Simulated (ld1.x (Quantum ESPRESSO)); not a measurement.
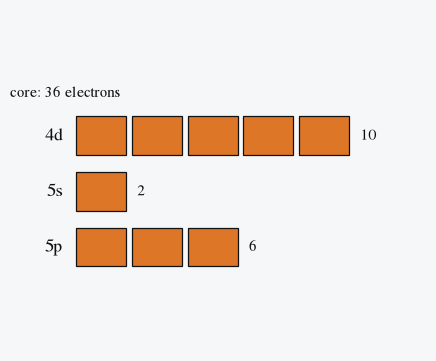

The valence shells of the reference configuration: a box for each of the 2l + 1 orbitals, shaded by the share of the shell that is filled, with the electron count at the right.

## Pseudopotential generation: Xe (part 1 of 2)

- system: xenon (Xe, Z = 54), core [Kr], reference valence 4d10 5s2 5p6, valence charge 18.
- method: TM potential, Wu–Cohen, scalar-relativistic, made with ld1.x (Quantum ESPRESSO) 7.5

**The input**
```
 &input
   title='Xe', zed=54., rel=1, dft='WC', iswitch=3,
   config='[Xe] 4f-2',
   nld=4, rlderiv=1.55, eminld=-6.0, emaxld=5.0, deld=0.02
 /
 &inputp
   pseudotype=2, tm=.true., lloc=0,
   nlcc=.true., new_core_ps=.true., rcore=0.50,
   file_pseudopw='Xe.UPF', file_wfcaegen='ae.wfc', file_wfcncgen='nc.wfc', file_beta='beta', file_chi='chi'
 /
4
5P  2  1   6.00   0.00  1.40  1.40  0.0
4D  3  2  10.00   0.00  0.90  0.90  0.0
4F  4  3  -2.00   0.25  1.30  1.30  0.0
5S  1  0   2.00   0.00  1.35  1.35  0.0
 &test
   configts(1)='4d10 5s2 5p6'
 /
```

**Input of the test run**
```
 &input
   title='Xe', zed=54., rel=1, dft='WC', iswitch=2,
   config='[Xe] 4f-2'
 /
 &test
   file_pseudo='Xe.UPF', nconf=8,
   configts(1)='4d10 5s2 5p6',
   configts(2)='4d10 5s2 5p5',
   configts(3)='4d10 5s2 5p4',
   configts(4)='4d10 5s2 5p3',
   configts(5)='4d9 5s2 5p6',
   configts(6)='4d10 5s2 5p2',
   configts(7)='4d10 5s2 5p5.5',
   configts(8)='4d10 5s1 5p6'
 /
```

Hardware: 1 CPU thread, shared host.

Command:
```bash
ld1.x < Xe.in > Xe.out
```

**Log**
```
     Program LD1 v.7.5
     --------------------------- All-electron run ----------------------------

     Xe
     scalar relativistic calculation

     atomic number is 54.00
     dft =WC   lsd =0 sic =0 latt =0  beta=0.20 tr2=1.0E-14
     Exchange-correlation= WC
                           (   1   4  11   4   0   0   0)
     mesh =1249 r(mesh) = 100.58629 a.u. xmin = -7.00 dx = 0.01250
     1 Ry =  13.60569312 eV, c = 137.03599908

     n l     nl                  e(Ry)          e(Ha)          e(eV)
     1 0     1S 1( 2.00)     -2526.0890     -1263.0445    -34369.1912
     2 0     2S 1( 2.00)      -393.1298      -196.5649     -5348.8031
     2 1     2P 1( 6.00)      -352.8089      -176.4045     -4800.2103
     3 0     3S 1( 2.00)       -80.3966       -40.1983     -1093.8516
     3 1     3P 1( 6.00)       -67.3733       -33.6867      -916.6610
     4 0     4S 1( 2.00)       -14.4984        -7.2492      -197.2602
     4 1     4P 1( 6.00)       -10.3729        -5.1865      -141.1311
     3 2     3D 1(10.00)       -48.0404       -24.0202      -653.6235
     5 0     5S 1( 2.00)        -1.4542        -0.7271       -19.7853
     5 1     5P 1( 6.00)        -0.6057        -0.3028        -8.2409
     4 2     4D 1(10.00)        -4.3602        -2.1801       -59.3233

     final scf error:  6.0E-15 reached in  26 iterations

     Etot =  -14893.002131 Ry,   -7446.501065 Ha, -202629.616674 eV

     Ekin =   15661.713459 Ry,    7830.856729 Ha,  213088.467103 eV
     Encl =  -36049.274282 Ry,  -18024.637141 Ha, -490475.363186 eV
     Eh   =    5866.115735 Ry,    2933.057868 Ha,   79812.570521 eV
     Exc  =    -371.557044 Ry,    -185.778522 Ha,   -5055.291112 eV

     normalization and overlap integrals

     s(1S/1S) =  1.000000  <r> =   0.0267  <r2> =    0.0010  r(max) =   0.0172
     s(2S/2S) =  1.000000  <r> =   0.1146  <r2> =    0.0155  r(max) =   0.0964
     s(2P/2P) =  1.000000  <r> =   0.1003  <r2> =    0.0123  r(max) =   0.0780
     s(3S/3S) =  1.000000  <r> =   0.3065  <r2> =    0.1074  r(max) =   0.2790
     s(3P/3P) =  1.000000  <r> =   0.3045  <r2> =    0.1075  r(max) =   0.2721
     s(4S/4S) =  1.000000  <r> =   0.7167  <r2> =    0.5801  r(max) =   0.6610
     s(4P/4P) =  1.000000  <r> =   0.7650  <r2> =    0.6664  r(max) =   0.6949
     s(3D/3D) =  1.000000  <r> =   0.2809  <r2> =    0.0933  r(max) =   0.2256
     s(5S/5S) =  1.000000  <r> =   1.8592  <r2> =    3.9160  r(max) =   1.6258
     s(5P/5P) =  1.000000  <r> =   2.3075  <r2> =    6.1459  r(max) =   1.9127
     s(4D/4D) =  1.000000  <r> =   0.8773  <r2> =    0.8991  r(max) =   0.7490

     ------------------------ End of All-electron run ------------------------

     --------------------- Generating NC pseudopotential ---------------------

      Generating local pot.: lloc=0, matching radius rcloc =   1.3500

      Computing core charge for nlcc:

       r > 0.50 : true rho core
      Core charge pseudized with two Bessel functions
      Integrated core pseudo-charge :  20.10

      Wfc   5P  rcut= 1.399  Using Troullier-Martins method

      Wfc   4D  rcut= 0.892  Using Troullier-Martins method

      Wfc   4F  rcut= 1.298  Using Troullier-Martins method

     ------------------- End of pseudopotential generation -------------------

     --------------------------- All-electron run ----------------------------

     Xe
     scalar relativistic calculation

     atomic number is 54.00
     dft =WC   lsd =0 sic =0 latt =0  beta=0.20 tr2=1.0E-14
     Exchange-correlation= WC
                           (   1   4  11   4   0   0   0)
     mesh =1249 r(mesh) = 100.58629 a.u. xmin = -7.00 dx = 0.01250
     1 Ry =  13.60569312 eV, c = 137.03599908

     n l     nl                  e(Ry)          e(Ha)          e(eV)
     1 0     1S 1( 2.00)     -2526.0890     -1263.0445    -34369.1912
     2 0     2S 1( 2.00)      -393.1298      -196.5649     -5348.8031
     2 1     2P 1( 6.00)      -352.8089      -176.4045     -4800.2103
     3 0     3S 1( 2.00)       -80.3966       -40.1983     -1093.8516
     3 1     3P 1( 6.00)       -67.3733       -33.6867      -916.6610
     4 0     4S 1( 2.00)       -14.4984        -7.2492      -197.2602
     4 1     4P 1( 6.00)       -10.3729        -5.1865      -141.1311
     3 2     3D 1(10.00)       -48.0404       -24.0202      -653.6235
     5 0     5S 1( 2.00)        -1.4542        -0.7271       -19.7853
     5 1     5P 1( 6.00)        -0.6057        -0.3028        -8.2409
     4 2     4D 1(10.00)        -4.3602        -2.1801       -59.3233

     final scf error:  6.0E-15 reached in  26 iterations

     Etot =  -14893.002131 Ry,   -7446.501065 Ha, -202629.616674 eV

     Ekin =   15661.713459 Ry,    7830.856729 Ha,  213088.467103 eV
     Encl =  -36049.274282 Ry,  -18024.637141 Ha, -490475.363186 eV
     Eh   =    5866.115735 Ry,    2933.057868 Ha,   79812.570521 eV
     Exc  =    -371.557044 Ry,    -185.778522 Ha,   -5055.291112 eV

     normalization and overlap integrals

     s(1S/1S) =  1.000000  <r> =   0.0267  <r2> =    0.0010  r(max) =   0.0172
     s(2S/2S) =  1.000000  <r> =   0.1146  <r2> =    0.0155  r(max) =   0.0964
     s(2P/2P) =  1.000000  <r> =   0.1003  <r2> =    0.0123  r(max) =   0.0780
     s(3S/3S) =  1.000000  <r> =   0.3065  <r2> =    0.1074  r(max) =   0.2790
     s(3P/3P) =  1.000000  <r> =   0.3045  <r2> =    0.1075  r(max) =   0.2721
     s(4S/4S) =  1.000000  <r> =   0.7167  <r2> =    0.5801  r(max) =   0.6610
     s(4P/4P) =  1.000000  <r> =   0.7650  <r2> =    0.6664  r(max) =   0.6949
     s(3D/3D) =  1.000000  <r> =   0.2809  <r2> =    0.0933  r(max) =   0.2256
     s(5S/5S) =  1.000000  <r> =   1.8592  <r2> =    3.9160  r(max) =   1.6258
     s(5P/5P) =  1.000000  <r> =   2.3075  <r2> =    6.1459  r(max) =   1.9127
     s(4D/4D) =  1.000000  <r> =   0.8773  <r2> =    0.8991  r(max) =   0.7490

     ------------------------ End of All-electron run ------------------------

     Computing logarithmic derivative in   1.55626
     Computing logarithmic derivative in   1.55626
     Computing the partial wave expansion
       no projector for channel:   0
     R is outside the sphere for l=    1 j= 0.00
     R is outside the sphere for l=    2 j= 0.00
     R is outside the sphere for l=    3 j= 0.00

     ---------------------- Testing the pseudopotential ----------------------

     Xe
     scalar relativistic calculation

     atomic number is 54.00   valence charge is 18.00
     dft =WC   lsd =0 sic =0 latt =0  beta=0.20 tr2=1.0E-14
     mesh =1249 r(mesh) = 100.58629 xmin = -7.00 dx = 0.01250

     n l     nl             e AE (Ry)        e PS (Ry)    De AE-PS (Ry)
     3 2     4D   1(10.00)       -4.36018       -4.36024        0.00006
     1 0     5S   1( 2.00)       -1.45419       -1.45419       -0.00000
     2 1     5P   1( 6.00)       -0.60569       -0.60567       -0.00002

     eps = 2.6E-15  iter = 21

     Etot =  -14893.002131 Ry,   -7446.501065 Ha, -202629.616674 eV
     Etotps =  -334.139399 Ry,    -167.069700 Ha,   -4546.198124 eV

     Ekin =     160.623905 Ry,      80.311952 Ha,    2185.399557 eV
     Encl =    -393.739295 Ry,    -196.869648 Ha,   -5357.096025 eV
     Ehrt =     210.733712 Ry,     105.366856 Ha,    2867.178219 eV
     Ecxc =    -111.266772 Ry,     -55.633386 Ha,   -1513.861552 eV
     (Ecc =     -77.727682 Ry,     -38.863841 Ha,   -1057.538993 eV)
     Epseu=    -200.490949 Ry,    -100.245474 Ha,   -2727.818323 eV

     ---------------------- End of pseudopotential test ----------------------
```

**Output of the test run (extracts)**
```
     ---------------------- Testing the pseudopotential ----------------------

     Xe
     scalar relativistic calculation

     atomic number is 54.00   valence charge is 18.00
     dft =WC   lsd =0 sic =0 latt =0  beta=0.20 tr2=1.0E-14
     mesh =1249 r(mesh) = 100.58629 xmin = -7.00 dx = 0.01250

     n l     nl             e AE (Ry)        e PS (Ry)    De AE-PS (Ry)
     3 2     4D   1(10.00)       -4.36018       -4.36024        0.00006
     1 0     5S   1( 2.00)       -1.45419       -1.45419       -0.00001
     2 1     5P   1( 6.00)       -0.60569       -0.60567       -0.00002

     eps = 5.7E-15  iter = 18

     Etot =  -14893.002131 Ry,   -7446.501065 Ha, -202629.616674 eV
     Etotps =  -334.139396 Ry,    -167.069698 Ha,   -4546.198078 eV

     Ekin =     160.623907 Ry,      80.311954 Ha,    2185.399591 eV
     Encl =    -393.739295 Ry,    -196.869647 Ha,   -5357.096014 eV
     Ehrt =     210.733711 Ry,     105.366856 Ha,    2867.178207 eV
     Ecxc =    -111.266772 Ry,     -55.633386 Ha,   -1513.861550 eV
     (Ecc =     -77.727682 Ry,     -38.863841 Ha,   -1057.538993 eV)
     Epseu=    -200.490948 Ry,    -100.245474 Ha,   -2727.818312 eV

     ---------------------- End of pseudopotential test ----------------------

     ---------------------- Testing the pseudopotential ----------------------

     Xe
     scalar relativistic calculation

     atomic number is 54.00   valence charge is 18.00
     dft =WC   lsd =0 sic =0 latt =0  beta=0.20 tr2=1.0E-14
     mesh =1249 r(mesh) = 100.58629 xmin = -7.00 dx = 0.01250

     n l     nl             e AE (Ry)        e PS (Ry)    De AE-PS (Ry)
     3 2     4D   1(10.00)       -5.09861       -5.09690       -0.00170
     1 0     5S   1( 2.00)       -2.14199       -2.14153       -0.00047
     2 1     5P   1( 5.00)       -1.25216       -1.25186       -0.00031

     eps = 2.1E-15  iter = 22

     Etot =  -14892.079408 Ry,   -7446.039704 Ha, -202617.062394 eV
     Etotps =  -333.216540 Ry,    -166.608270 Ha,   -4533.641983 eV
     dEtot_ae =       0.922723 Ry
     dEtot_ps =       0.922856 Ry,   Delta E=      -0.000133 Ry

     Ekin =     160.177265 Ry,      80.088633 Ha,    2179.322718 eV
     Encl =    -380.449365 Ry,    -190.224683 Ha,   -5176.277314 eV
     Ehrt =     198.248824 Ry,      99.124412 Ha,    2697.312660 eV
     Ecxc =    -110.628753 Ry,     -55.314376 Ha,   -1505.180862 eV
     (Ecc =     -77.727682 Ry,     -38.863841 Ha,   -1057.538993 eV)
     Epseu=    -200.564511 Ry,    -100.282255 Ha,   -2728.819186 eV

     ---------------------- End of pseudopotential test ----------------------

     ---------------------- Testing the pseudopotential ----------------------

     Xe
     scalar relativistic calculation

     atomic number is 54.00   valence charge is 18.00
     dft =WC   lsd =0 sic =0 latt =0  beta=0.20 tr2=1.0E-14
     mesh =1249 r(mesh) = 100.58629 xmin = -7.00 dx = 0.01250

     n l     nl             e AE (Ry)        e PS (Ry)    De AE-PS (Ry)
     3 2     4D   1(10.00)       -5.92475       -5.92041       -0.00434
     1 0     5S   1( 2.00)       -2.89552       -2.89436       -0.00116
     2 1     5P   1( 4.00)       -1.96150       -1.96066       -0.00084

     eps = 7.1E-15  iter = 22

     Etot =  -14890.477677 Ry,   -7445.238838 Ha, -202595.269724 eV
     Etotps =  -331.614895 Ry,    -165.807447 Ha,   -4511.850491 eV
     dEtot_ae =       2.524454 Ry
     dEtot_ps =       2.524501 Ry,   Delta E=      -0.000047 Ry

     Ekin =     159.527526 Ry,      79.763763 Ha,    2170.482557 eV
     Encl =    -365.620808 Ry,    -182.810404 Ha,   -4974.524512 eV
     Ehrt =     185.105484 Ry,      92.552742 Ha,    2518.488405 eV
     Ecxc =    -109.906906 Ry,     -54.953453 Ha,   -1495.359634 eV
     (Ecc =     -77.727682 Ry,     -38.863841 Ha,   -1057.538993 eV)
     Epseu=    -200.720190 Ry,    -100.360095 Ha,   -2730.937305 eV

     ---------------------- End of pseudopotential test ----------------------

     ---------------------- Testing the pseudopotential ----------------------

     Xe
     scalar relativistic calculation

     atomic number is 54.00   valence charge is 18.00
     dft =WC   lsd =0 sic =0 latt =0  beta=0.20 tr2=1.0E-14
     mesh =1249 r(mesh) = 100.58629 xmin = -7.00 dx = 0.01250

     n l     nl             e AE (Ry)        e PS (Ry)    De AE-PS (Ry)
     3 2     4D   1(10.00)       -6.82428       -6.81634       -0.00793  !
     1 0     5S   1( 2.00)       -3.70147       -3.69951       -0.00197
     2 1     5P   1( 3.00)       -2.72145       -2.71977       -0.00168

     eps = 7.3E-15  iter = 18

     Etot =  -14888.140701 Ry,   -7444.070350 Ha, -202563.473549 eV
     Etotps =  -329.278473 Ry,    -164.639237 Ha,   -4480.061862 eV
     dEtot_ae =       4.861430 Ry
     dEtot_ps =       4.860922 Ry,   Delta E=       0.000508 Ry

     Ekin =     158.692601 Ry,      79.346300 Ha,    2159.122828 eV
     Encl =    -349.527238 Ry,    -174.763619 Ha,   -4755.560341 eV
     Ehrt =     171.650430 Ry,      85.825215 Ha,    2335.423075 eV
     Ecxc =    -109.125346 Ry,     -54.562673 Ha,   -1484.725967 eV
     (Ecc =     -77.727682 Ry,     -38.863841 Ha,   -1057.538993 eV)
     Epseu=    -200.968920 Ry,    -100.484460 Ha,   -2734.321458 eV

     ---------------------- End of pseudopotential test ----------------------

     ---------------------- Testing the pseudopotential ----------------------

     Xe
     scalar relativistic calculation

     atomic number is 54.00   valence charge is 18.00
     dft =WC   lsd =0 sic =0 latt =0  beta=0.20 tr2=1.0E-14
     mesh =1249 r(mesh) = 100.58629 xmin = -7.00 dx = 0.01250

     n l     nl             e AE (Ry)        e PS (Ry)    De AE-PS (Ry)
     3 2     4D   1( 9.00)       -5.61378       -5.65378        0.04001  !
     1 0     5S   1( 2.00)       -2.29832       -2.29692       -0.00140
     2 1     5P   1( 6.00)       -1.35560       -1.35277       -0.00283

     eps = 6.0E-15  iter = 21

     Etot =  -14888.028902 Ry,   -7444.014451 Ha, -202561.952445 eV
     Etotps =  -329.143121 Ry,    -164.571561 Ha,   -4478.220298 eV
     dEtot_ae =       4.973229 Ry
     dEtot_ps =       4.996275 Ry,   Delta E=      -0.023046 Ry

     Ekin =     150.426629 Ry,      75.213314 Ha,    2046.658550 eV
     Encl =    -377.748153 Ry,    -188.874076 Ha,   -5139.525444 eV
     Ehrt =     192.012873 Ry,      96.006437 Ha,    2612.468231 eV
     Ecxc =    -109.535517 Ry,     -54.767758 Ha,   -1490.306628 eV
     (Ecc =     -77.727682 Ry,     -38.863841 Ha,   -1057.538993 eV)
     Epseu=    -184.298954 Ry,     -92.149477 Ha,   -2507.515007 eV

     ---------------------- End of pseudopotential test ----------------------
```

(Continued in part 2.) Outcome of the run: generated, with a ghost state.

The calculation behind this took 2.1 s of wall time on one thread (processor not recorded).
